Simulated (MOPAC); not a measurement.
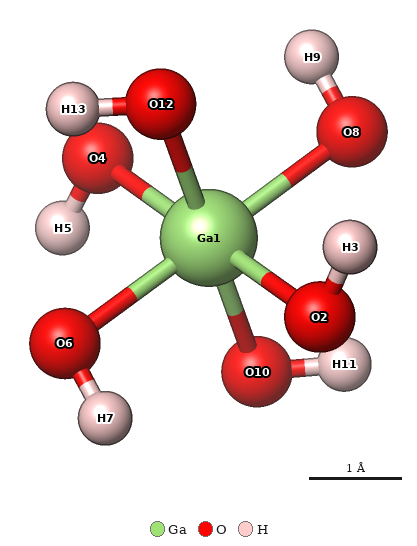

Fig. 1: The structure as given in the input (ball-and-stick view, seen at a tilt; atoms are numbered from 1 in the order of the input). Sticks mark near contacts. Bond lengths as drawn: Ga–O 2.04 to 2.05 Å and H–O 0.96 Å.

**Geometry relaxation, with input and output: GaH$_{6}$O$_{6}$ (charge −3) (part 1 of 3)**

- system: GaH$_{6}$O$_{6}$, charge −3
- method: PM7-HH, closed shell, dispersion built in, COSMO solvent water (MOPAC 23.2.5)

The run did not end well. The geometry comes from this level: GFN2-xTB.

## The input (run.mop)
```
PM7-HH LBFGS EPS=78.4 RELSCF=100 CYCLES=200 CHARGE=-3 ITRY=300 SHIFT=1 AUX(PRECISION=6) T=10M THREADS=1
job GaH6O6

Ga    -0.003590 1     0.006100 1     0.002440 1
O     -0.053010 1     0.004960 1     2.048260 1
H     -0.594100 1    -0.764400 1     2.232250 1
O      0.043870 1     0.001530 1    -2.043220 1
H      0.640250 1     0.728000 1    -2.230750 1
O      2.040870 1     0.025360 1     0.019770 1
H      2.222960 1     0.561800 1     0.792790 1
O     -2.046950 1    -0.015120 1    -0.023700 1
H     -2.223700 1    -0.560840 1    -0.791270 1
O      0.008550 1     2.048080 1     0.032700 1
H     -0.782930 1     2.244940 1     0.536050 1
O     -0.011770 1    -2.041260 1    -0.020910 1
H      0.759550 1    -2.239140 1    -0.554420 1
```

Run as:
```bash
mopac run.mop
```

## The program's output
```
MOPAC v23.2.5
PM7-HH CALCULATION RESULTS

 *  PM7        - The PM7 Hamiltonian to be used
 *
 *
 *
 *                 CHARGE ON SYSTEM = -3
 *
 *
 *
 *  EPS=78.4   - USE COSMO IMPLICIT SOLVATION MODEL
 *  LBFGS      - USE THE LBFGS GEOMETRY OPTIMIZER
 *  THREADS=1  - MULTI-THREADING NOT USED
 *  CYCLES=    - DO A MAXIMUM OF 200 STEPS
 *  RELSCF     - DEFAULT SCF CRITERION MULTIPLIED BY 100.0000
 *              (DEFAULT SCF CRITERION = 0.00010)
 *  SHIFT      - A DAMPING FACTOR OF    1.00 DEFINED
 *  ITRY=      - DO A MAXIMUM OF   300 ITERATIONS FOR SCF
 *  AUX        - OUTPUT AUXILIARY INFORMATION
PM7-HH LBFGS EPS=78.4 RELSCF=100 CYCLES=200 CHARGE=-3 ITRY=300 SHIFT=1 AUX(PRECISION=6) T=10M THREADS=1
 job GaH6O6

   ATOM   CHEMICAL          X               Y               Z
  NUMBER   SYMBOL      (ANGSTROMS)     (ANGSTROMS)     (ANGSTROMS)

     1      Ga         -0.00359000  *   0.00610000  *   0.00244000  *
     2       O         -0.05301000  *   0.00496000  *   2.04826000  *
     3       H         -0.59410000  *  -0.76440000  *   2.23225000  *
     4       O          0.04387000  *   0.00153000  *  -2.04322000  *
     5       H          0.64025000  *   0.72800000  *  -2.23075000  *
     6       O          2.04087000  *   0.02536000  *   0.01977000  *
     7       H          2.22296000  *   0.56180000  *   0.79279000  *
     8       O         -2.04695000  *  -0.01512000  *  -0.02370000  *
     9       H         -2.22370000  *  -0.56084000  *  -0.79127000  *
    10       O          0.00855000  *   2.04808000  *   0.03270000  *
    11       H         -0.78293000  *   2.24494000  *   0.53605000  *
    12       O         -0.01177000  *  -2.04126000  *  -0.02091000  *
    13       H          0.75955000  *  -2.23914000  *  -0.55442000  *

          CARTESIAN COORDINATES

    NO.       ATOM           X           Y           Z

     1        Ga         -0.0036      0.0061      0.0024
     2         O         -0.0530      0.0050      2.0483
     3         H         -0.5941     -0.7644      2.2323
     4         O          0.0439      0.0015     -2.0432
     5         H          0.6403      0.7280     -2.2308
     6         O          2.0409      0.0254      0.0198
     7         H          2.2230      0.5618      0.7928
     8         O         -2.0469     -0.0151     -0.0237
     9         H         -2.2237     -0.5608     -0.7913
    10         O          0.0086      2.0481      0.0327
    11         H         -0.7829      2.2449      0.5361
    12         O         -0.0118     -2.0413     -0.0209
    13         H          0.7596     -2.2391     -0.5544

           Empirical Formula: H6 O6 Ga  =    13 atoms

      MOLECULAR POINT GROUP   :   Ci

      RHF CALCULATION, NO. OF DOUBLY OCCUPIED LEVELS = 24

          Geometry optimization using L-BFGS
  SCF CRITERION =    0.1000E-01
 CYCLE:     1 TIME:   0.012 TIME LEFT: 10.00M  GRAD.:    81.192 HEAT: -590.7138
 CYCLE:     2 TIME:   0.008 TIME LEFT: 10.00M  GRAD.:    80.893 HEAT: -590.7727
 CYCLE:     3 TIME:   0.008 TIME LEFT: 10.00M  GRAD.:    68.660 HEAT: -592.5083
 CYCLE:     4 TIME:   0.012 TIME LEFT: 10.00M  GRAD.:    80.971 HEAT: -590.7734
 CYCLE:     5 TIME:   0.008 TIME LEFT: 10.00M  GRAD.:    68.796 HEAT: -592.4892
 CYCLE:     6 TIME:   0.012 TIME LEFT: 10.00M  GRAD.:    11.456 HEAT: -596.0097
 CYCLE:     7 TIME:   0.008 TIME LEFT: 10.00M  GRAD.:    10.522 HEAT: -596.3554
 CYCLE:     8 TIME:   0.008 TIME LEFT: 10.00M  GRAD.:    14.091 HEAT: -596.7660
 CYCLE:     9 TIME:   0.008 TIME LEFT: 10.00M  GRAD.:     9.576 HEAT: -597.0644
 CYCLE:    10 TIME:   0.008 TIME LEFT: 10.00M  GRAD.:    27.854 HEAT: -596.5851
 CYCLE:    11 TIME:   0.008 TIME LEFT: 10.00M  GRAD.:     6.485 HEAT: -597.0027
 CYCLE:    12 TIME:   0.008 TIME LEFT: 10.00M  GRAD.:     5.338 HEAT: -596.9973
 CYCLE:    13 TIME:   0.008 TIME LEFT: 10.00M  GRAD.:    16.202 HEAT: -596.8996
 CYCLE:    14 TIME:   0.012 TIME LEFT: 10.00M  GRAD.:    33.789 HEAT: -596.4430
 CYCLE:    15 TIME:   0.008 TIME LEFT: 10.00M  GRAD.:    42.724 HEAT: -596.4270
 CYCLE:    16 TIME:   0.008 TIME LEFT: 10.00M  GRAD.:    49.537 HEAT: -596.5104
 CYCLE:    17 TIME:   0.008 TIME LEFT: 10.00M  GRAD.:    58.411 HEAT: -596.0095
 CYCLE:    18 TIME:   0.008 TIME LEFT: 10.00M  GRAD.:    75.359 HEAT: -594.6923
 CYCLE:    19 TIME:   0.012 TIME LEFT: 10.00M  GRAD.:    53.132 HEAT: -596.5004
 CYCLE:    20 TIME:   0.008 TIME LEFT: 10.00M  GRAD.:    71.360 HEAT: -595.7616
 CYCLE:    21 TIME:   0.008 TIME LEFT: 10.00M  GRAD.:   335.377 HEAT: -549.2517
 CYCLE:    22 TIME:   0.008 TIME LEFT: 10.00M  GRAD.:   229.948 HEAT: -573.2337
 CYCLE:    23 TIME:   0.012 TIME LEFT: 10.00M  GRAD.:   169.537 HEAT: -581.5698
 CYCLE:    24 TIME:   0.008 TIME LEFT: 10.00M  GRAD.:  4699.299 HEAT: -172.0696
 CYCLE:    25 TIME:   0.008 TIME LEFT: 10.00M  GRAD.:  1140.067 HEAT: -424.5611
 CYCLE:    26 TIME:   0.008 TIME LEFT: 10.00M  GRAD.:   767.255 HEAT: -491.0028
 CYCLE:    27 TIME:   0.012 TIME LEFT: 10.00M  GRAD.:   594.969 HEAT: -505.2192
 CYCLE:    28 TIME:   0.008 TIME LEFT: 10.00M  GRAD.:   508.966 HEAT: -493.7297
 CYCLE:    29 TIME:   0.008 TIME LEFT: 10.00M  GRAD.:   350.219 HEAT: -494.5285
 CYCLE:    30 TIME:   0.012 TIME LEFT: 10.00M  GRAD.:  1766.965 HEAT: -339.0188
 CYCLE:    31 TIME:   0.008 TIME LEFT: 10.00M  GRAD.:   238.261 HEAT: -545.2080
 CYCLE:    32 TIME:   0.008 TIME LEFT: 10.00M  GRAD.:   226.044 HEAT: -564.7929
 CYCLE:    33 TIME:   0.012 TIME LEFT:  9.99M  GRAD.:  1217.281 HEAT: -465.4408
 CYCLE:    34 TIME:   0.008 TIME LEFT:  9.99M  GRAD.:   219.731 HEAT: -562.7953
 CYCLE:    35 TIME:   0.008 TIME LEFT:  9.99M  GRAD.:   198.861 HEAT: -566.7148
 CYCLE:    36 TIME:   0.012 TIME LEFT:  9.99M  GRAD.:  2074.118 HEAT: -401.6628
 CYCLE:    37 TIME:   0.008 TIME LEFT:  9.99M  GRAD.:   526.167 HEAT: -456.6104
 CYCLE:    38 TIME:   0.008 TIME LEFT:  9.99M  GRAD.:   357.291 HEAT: -515.2493
 CYCLE:    39 TIME:   0.008 TIME LEFT:  9.99M  GRAD.:   332.286 HEAT: -522.3547

           HEAT OF FORMATION IS ESSENTIALLY STATIONARY

          CURRENT BEST VALUE OF HEAT OF FORMATION =   -597.069175

 PM7-HH LBFGS EPS=78.4 RELSCF=100 CYCLES=200 CHARGE=-3 ITRY=300 SHIFT=1 AUX(PRECISION=6) T=10M THREADS=1
 job GaH6O6

 Ga    -0.00390586 +1   0.00658368 +1   0.00169418 +1
  O    -0.04633960 +1  -0.02373139 +1   1.97198805 +1
  H    -0.60018956 +1  -0.75700153 +1   2.14757472 +1
  O     0.04959157 +1   0.02618395 +1  -1.96705840 +1
  H     0.64133470 +1   0.71924849 +1  -2.14290201 +1
  O     1.96580371 +1   0.02801732 +1   0.04729043 +1
  H     2.14149441 +1   0.57038243 +1   0.78688186 +1
  O    -1.97037709 +1  -0.02119854 +1  -0.05104476 +1
  H    -2.14494384 +1  -0.56676450 +1  -0.78970276 +1
  O    -0.01987139 +1   1.97221104 +1   0.03864233 +1
  H    -0.78386760 +1   2.15840986 +1   0.53562519 +1
  O     0.02126260 +1  -1.96272707 +1  -0.01229876 +1
  H     0.75000803 +1  -2.14960363 +1  -0.56669998 +1

 -------------------------------------------------------------------------------
 PM7-HH LBFGS EPS=78.4 RELSCF=100 CYCLES=200 CHARGE=-3 ITRY=300 SHIFT=1 AUX(PRECISION=6) T=10M THREADS=1
 job GaH6O6

     HERBERTS TEST WAS SATISFIED IN BFGS
     SCF FIELD WAS ACHIEVED

                              PM7-HH CALCULATION

          FINAL HEAT OF FORMATION =       -597.06918 KCAL/MOL =   -2498.13743 KJ/MOL
          VAN DER WAALS AREA      =        139.52 SQUARE ANGSTROMS

          DIELECTRIC ENERGY       =        -21.05301 EV
          COSMO AREA              =        139.52 SQUARE ANGSTROMS
          COSMO VOLUME            =        136.16 CUBIC ANGSTROMS

          GRADIENT NORM           =          9.57642          =       2.65602 PER ATOM
          IONIZATION POTENTIAL    =          9.125053 EV
          HOMO LUMO ENERGIES (EV) =         -9.125  3.711
          NO. OF FILLED LEVELS    =         24
          MOLECULAR WEIGHT        =        171.7788         POINT GROUP:  Ci

          MOLECULAR DIMENSIONS (Angstroms)

            Atom       Atom       Distance
            H     9    H     7     4.70662
            H    13    H    11     4.70390
            H     5    H     3     4.70350

          SCF CALCULATIONS        =         42

          WALL-CLOCK TIME         =      0.367 SECONDS
          COMPUTATION TIME        =      0.369 SECONDS

       FINAL  POINT  AND  DERIVATIVES

   PARAMETER     ATOM    TYPE            VALUE        GRADIENT
      1          1 Ga    CARTESIAN X    -0.003906     -0.789854  KCAL/ANGSTROM
      2          1 Ga    CARTESIAN Y     0.006584      0.782841  KCAL/ANGSTROM
      3          1 Ga    CARTESIAN Z     0.001694     -1.487226  KCAL/ANGSTROM
      4          2  O    CARTESIAN X    -0.046340      2.951207  KCAL/ANGSTROM
      5          2  O    CARTESIAN Y    -0.023731      3.360169  KCAL/ANGSTROM
      6          2  O    CARTESIAN Z     1.971988      0.316021  KCAL/ANGSTROM
      7          3  H    CARTESIAN X    -0.600190     -1.486437  KCAL/ANGSTROM
      8          3  H    CARTESIAN Y    -0.757002     -1.666352  KCAL/ANGSTROM
      9          3  H    CARTESIAN Z     2.147575      0.575240  KCAL/ANGSTROM
     10          4  O    CARTESIAN X     0.049592      0.306864  KCAL/ANGSTROM
     11          4  O    CARTESIAN Y     0.026184      0.129108  KCAL/ANGSTROM
     12          4  O    CARTESIAN Z    -1.967058     -0.870637  KCAL/ANGSTROM
     13          5  H    CARTESIAN X     0.641335     -2.123908  KCAL/ANGSTROM
     14          5  H    CARTESIAN Y     0.719248     -1.860287  KCAL/ANGSTROM
     15          5  H    CARTESIAN Z    -2.142902      0.783707  KCAL/ANGSTROM
     16          6  O    CARTESIAN X     1.965804      0.229184  KCAL/ANGSTROM
     17          6  O    CARTESIAN Y     0.028017     -2.439655  KCAL/ANGSTROM
     18          6  O    CARTESIAN Z     0.047290     -2.263979  KCAL/ANGSTROM
     19          7  H    CARTESIAN X     2.141494      0.567639  KCAL/ANGSTROM
     20          7  H    CARTESIAN Y     0.570382      0.837254  KCAL/ANGSTROM
     21          7  H    CARTESIAN Z     0.786882      0.738034  KCAL/ANGSTROM
     22          8  O    CARTESIAN X    -1.970377      0.209339  KCAL/ANGSTROM
     23          8  O    CARTESIAN Y    -0.021199      2.127963  KCAL/ANGSTROM
     24          8  O    CARTESIAN Z    -0.051045      3.055395  KCAL/ANGSTROM
     25          9  H    CARTESIAN X    -2.144944     -0.456346  KCAL/ANGSTROM
     26          9  H    CARTESIAN Y    -0.566764     -0.643547  KCAL/ANGSTROM
     27          9  H    CARTESIAN Z    -0.789703     -1.339529  KCAL/ANGSTROM
     28         10  O    CARTESIAN X    -0.019871      1.014053  KCAL/ANGSTROM
     29         10  O    CARTESIAN Y     1.972211      0.489614  KCAL/ANGSTROM
     30         10  O    CARTESIAN Z     0.038642     -0.137907  KCAL/ANGSTROM
     31         11  H    CARTESIAN X    -0.783868      1.202280  KCAL/ANGSTROM
     32         11  H    CARTESIAN Y     2.158410     -0.433948  KCAL/ANGSTROM
     33         11  H    CARTESIAN Z     0.535625     -1.181987  KCAL/ANGSTROM
     34         12  O    CARTESIAN X     0.021263     -3.029571  KCAL/ANGSTROM
     35         12  O    CARTESIAN Y    -1.962727     -0.086236  KCAL/ANGSTROM
     36         12  O    CARTESIAN Z    -0.012299      2.762006  KCAL/ANGSTROM
     37         13  H    CARTESIAN X     0.750008      1.405544  KCAL/ANGSTROM
     38         13  H    CARTESIAN Y    -2.149604     -0.596929  KCAL/ANGSTROM
     39         13  H    CARTESIAN Z    -0.566700     -0.949144  KCAL/ANGSTROM

   ATOM   CHEMICAL          X               Y               Z
  NUMBER   SYMBOL      (ANGSTROMS)     (ANGSTROMS)     (ANGSTROMS)

     1      Ga         -0.00390586  *   0.00658368  *   0.00169418  *
     2       O         -0.04633960  *  -0.02373139  *   1.97198805  *
     3       H         -0.60018956  *  -0.75700153  *   2.14757472  *
     4       O          0.04959157  *   0.02618395  *  -1.96705840  *
     5       H          0.64133470  *   0.71924849  *  -2.14290201  *
     6       O          1.96580371  *   0.02801732  *   0.04729043  *
     7       H          2.14149441  *   0.57038243  *   0.78688186  *
     8       O         -1.97037709  *  -0.02119854  *  -0.05104476  *
     9       H         -2.14494384  *  -0.56676450  *  -0.78970276  *
    10       O         -0.01987139  *   1.97221104  *   0.03864233  *
    11       H         -0.78386760  *   2.15840986  *   0.53562519  *
    12       O          0.02126260  *  -1.96272707  *  -0.01229876  *
    13       H          0.75000803  *  -2.14960363  *  -0.56669998  *

                             CARTESIAN COORDINATES

   1   Ga       -0.003905861     0.006583675     0.001694176
   2    O       -0.046339601    -0.023731395     1.971988049
   3    H       -0.600189564    -0.757001533     2.147574721
   4    O        0.049591570     0.026183950    -1.967058401
   5    H        0.641334700     0.719248488    -2.142902008
   6    O        1.965803707     0.028017322     0.047290428
   7    H        2.141494413     0.570382427     0.786881862
   8    O       -1.970377091    -0.021198540    -0.051044762
   9    H       -2.144943839    -0.566764498    -0.789702757
  10    O       -0.019871385     1.972211037     0.038642329
  11    H       -0.783867597     2.158409855     0.535625195
  12    O        0.021262604    -1.962727068    -0.012298759
  13    H        0.750008034    -2.149603630    -0.566699984

           Empirical Formula: H6 O6 Ga  =    13 atoms

      MOLECULAR POINT GROUP   :   Ci

                  EIGENVALUES
 -26.66220 -25.00286 -24.98411 -24.96255 -24.02304 -24.00851 -15.48273 -13.72088
 -13.70234 -13.16191 -13.03042 -13.00961 -12.22744 -11.04622 -10.51462 -10.49464
  -9.67868  -9.47098  -9.46339  -9.43724  -9.42972  -9.36850  -9.12748  -9.12505
   3.71097   6.01025   6.01930   6.06100   8.10454   8.25821   8.26769   8.28514
   8.31097   8.95574

              NET ATOMIC CHARGES AND DIPOLE CONTRIBUTIONS

  ATOM NO.   TYPE          CHARGE      No. of ELECS.   s-Pop       p-Pop
    1         Ga           1.048123        1.9519     0.86709     1.08478
    2          O          -0.986929        6.9869     1.84729     5.13964
    3          H           0.311681        0.6883     0.68832
    4          O          -0.990477        6.9905     1.84381     5.14666
    5          H           0.314281        0.6857     0.68572
    6          O          -0.987866        6.9879     1.84673     5.14114
    7          H           0.312291        0.6877     0.68771
    8          O          -0.985746        6.9857     1.84648     5.13926
    9          H           0.312771        0.6872     0.68723
   10          O          -0.985141        6.9851     1.84452     5.14063
   11          H           0.312497        0.6875     0.68750
   12          O          -0.987540        6.9875     1.84680     5.14074
   13          H           0.312054        0.6879     0.68795
 DIPOLE           X         Y         Z       TOTAL
 POINT-CHG.    -0.056     0.002    -0.115     0.129
 HYBRID         0.003    -0.007    -0.020     0.021
 SUM           -0.053    -0.005    -0.135     0.145

          ATOMIC ORBITAL ELECTRON POPULATIONS

     Atom    s        px        py        pz
    1 Ga   0.86709   0.36126   0.36234   0.36119
    2  O   1.84729   1.78330   1.62941   1.72693
    3  H   0.68832
    4  O   1.84381   1.75300   1.66583   1.72783
    5  H   0.68572
    6  O   1.84673   1.72731   1.79113   1.62270
    7  H   0.68771
    8  O   1.84648   1.72572   1.78901   1.62453
    9  H   0.68723
   10  O   1.84452   1.59531   1.72353   1.82178
   11  H   0.68750
   12  O   1.84680   1.63337   1.72533   1.78204
   13  H   0.68795

 *                    *
 * JOB ENDED NORMALLY *
 *                    *

 TOTAL JOB TIME:             0.37 SECONDS

 == MOPAC DONE ==
```

## Trajectory as extended XYZ (Å, eV, eV/Å), 37 of the 39 frames kept, from step=0 to step=38
```
13
Properties=species:S:1:pos:R:3:forces:R:3 step=0 energy=-25.61577
Ga   -0.0036    0.0061    0.0024   -0.0050  -0.0096   0.0141
O    -0.0530    0.0050    2.0483   -0.3619  -0.6667  -0.9403
H    -0.5941   -0.7644    2.2323    0.4049   0.6105  -0.2766
O     0.0439    0.0015   -2.0432    0.4110   0.6297   0.9407
H     0.6402    0.7280   -2.2308   -0.4319  -0.5770   0.2711
O     2.0409    0.0254    0.0198   -0.9396   0.3837   0.6618
H     2.2230    0.5618    0.7928   -0.2651  -0.3940  -0.6143
O    -2.0469   -0.0151   -0.0237    0.9534  -0.3942  -0.6494
H    -2.2237   -0.5608   -0.7913    0.2511   0.3900   0.5911
O     0.0086    2.0481    0.0327   -0.6917  -0.9281   0.3280
H    -0.7829    2.2449    0.5361    0.6070  -0.2820  -0.3527
O    -0.0118   -2.0413   -0.0209    0.6947   0.9383  -0.3692
H     0.7595   -2.2391   -0.5544   -0.6269   0.2993   0.3956
13
Properties=species:S:1:pos:R:3:forces:R:3 step=1 energy=-25.61833
Ga   -0.0036    0.0061    0.0024   -0.0050  -0.0096   0.0140
O    -0.0531    0.0048    2.0480   -0.3593  -0.6628  -0.9401
H    -0.5940   -0.7643    2.2322    0.4019   0.6063  -0.2748
O     0.0440    0.0017   -2.0430    0.4083   0.6264   0.9406
H     0.6401    0.7279   -2.2307   -0.4289  -0.5734   0.2694
O     2.0407    0.0254    0.0199   -0.9394   0.3810   0.6579
H     2.2229    0.5617    0.7926   -0.2634  -0.3910  -0.6101
O    -2.0467   -0.0152   -0.0238    0.9531  -0.3916  -0.6456
H    -2.2236   -0.5607   -0.7911    0.2495   0.3871   0.5870
O     0.0084    2.0479    0.0328   -0.6882  -0.9280   0.3259
H    -0.7828    2.2449    0.5360    0.6031  -0.2802  -0.3502
O    -0.0116   -2.0410   -0.0210    0.6908   0.9382  -0.3666
H     0.7594   -2.2391   -0.5543   -0.6227   0.2974   0.3926
13
Properties=species:S:1:pos:R:3:forces:R:3 step=2 energy=-25.69359
Ga   -0.0042    0.0056    0.0032    0.0478  -0.0170   0.0042
O    -0.0720   -0.0401    1.9323    0.4179   0.5735   0.5156
H    -0.5729   -0.7292    2.2149   -0.4550  -0.5976   0.0347
O     0.0688    0.0475   -1.9265   -0.5187  -0.6651  -0.4820
H     0.6163    0.6915   -2.2140    0.5551   0.6601  -0.0738
O     1.9250    0.0464    0.0637    0.5175  -0.3948  -0.5616
H     2.2067    0.5422    0.7578    0.0264   0.4376   0.5894
O    -1.9301   -0.0385   -0.0676   -0.5400   0.4034   0.5696
H    -2.2084   -0.5408   -0.7576   -0.0462  -0.4401  -0.6088
O    -0.0428    1.9326    0.0523    0.7274   0.4842  -0.4264
H    -0.7455    2.2274    0.5165   -0.7518   0.0902   0.4591
O     0.0368   -1.9243   -0.0410   -0.6208  -0.4818   0.4643
H     0.7224   -2.2203   -0.5340    0.6404  -0.0528  -0.4844
```
